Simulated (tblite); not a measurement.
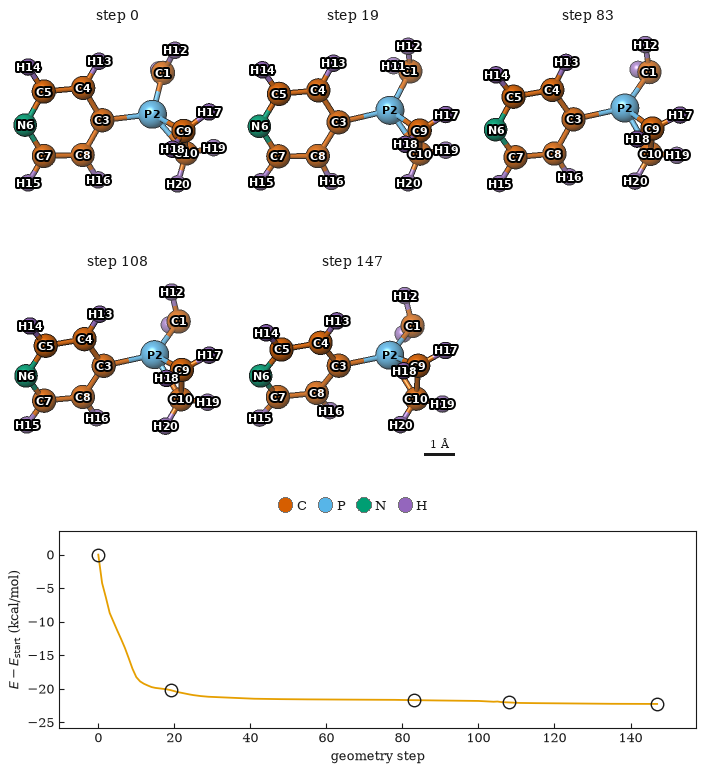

Frames of a relaxation of C8H10NP, marked on the history of the run. Style: ball-and-stick. Shown face on.

The calculation used GFN2-xTB geometry optimisation, gas phase in tblite 0.8.0. 

What happens along the run?

Answer. The largest move after the best rigid fit is that of H14, 1.04 Å. Largest moves by element: H 1.04 Å, C 0.78 Å, P 0.20 Å, N 0.17 Å. Some distances before and after: C1–P2 1.621 → 1.721 Å, P2–C3 1.774 → 1.859 Å, C10–H19 1.128 → 1.081 Å, C9–H17 1.113 → 1.081 Å. Bond angles that change, for instance: C1–P2–C3 113.9° → 136.8°, C3–P2–C10 123.1° → 104.4°, H11–C1–H12 124.5° → 109.1°. Among other motions, torsion angles change about P2–C3 by about 40°. Over 147 geometry steps the energy falls by 22.3 kcal/mol. From step 0 to 19: C1 moves most (0.44 Å), energy −20.2 kcal/mol. From step 19 to 83: H11 moves most (0.40 Å), energy −1.50 kcal/mol. From step 83 to 108: H13 moves most (0.42 Å), energy −0.34 kcal/mol. From step 108 to 147: H atoms move most (0.41 Å), energy −0.22 kcal/mol.

```json
{"step": "0", "E − E(0), kcal/mol": "0.00"}
{"step": "1", "E − E(0), kcal/mol": "-4.23"}
{"step": "2", "E − E(0), kcal/mol": "-6.38"}
{"step": "3", "E − E(0), kcal/mol": "-8.70"}
{"step": "4", "E − E(0), kcal/mol": "-10.02"}
{"step": "5", "E − E(0), kcal/mol": "-11.33"}
{"step": "6", "E − E(0), kcal/mol": "-12.58"}
{"step": "7", "E − E(0), kcal/mol": "-13.90"}
{"step": "8", "E − E(0), kcal/mol": "-15.43"}
{"step": "9", "E − E(0), kcal/mol": "-17.01"}
{"step": "10", "E − E(0), kcal/mol": "-18.26"}
{"step": "17", "E − E(0), kcal/mol": "-20.00"}
{"step": "24", "E − E(0), kcal/mol": "-20.84"}
{"step": "32", "E − E(0), kcal/mol": "-21.26"}
{"step": "39", "E − E(0), kcal/mol": "-21.45"}
{"step": "46", "E − E(0), kcal/mol": "-21.53"}
{"step": "53", "E − E(0), kcal/mol": "-21.57"}
{"step": "60", "E − E(0), kcal/mol": "-21.60"}
{"step": "68", "E − E(0), kcal/mol": "-21.62"}
{"step": "75", "E − E(0), kcal/mol": "-21.63"}
{"step": "82", "E − E(0), kcal/mol": "-21.68"}
{"step": "89", "E − E(0), kcal/mol": "-21.74"}
{"step": "97", "E − E(0), kcal/mol": "-21.77"}
{"step": "104", "E − E(0), kcal/mol": "-21.93"}
{"step": "111", "E − E(0), kcal/mol": "-22.11"}
{"step": "118", "E − E(0), kcal/mol": "-22.16"}
{"step": "125", "E − E(0), kcal/mol": "-22.19"}
{"step": "133", "E − E(0), kcal/mol": "-22.23"}
{"step": "140", "E − E(0), kcal/mol": "-22.25"}
{"step": "147", "E − E(0), kcal/mol": "-22.26"}
```

Timing: the GFN2-xTB geometry optimisation behind this (20 atoms in its input) needed 1 s of wall time on one thread of Arm Neoverse V2, with a peak memory of 0.17 GiB. The host was shared with other jobs.
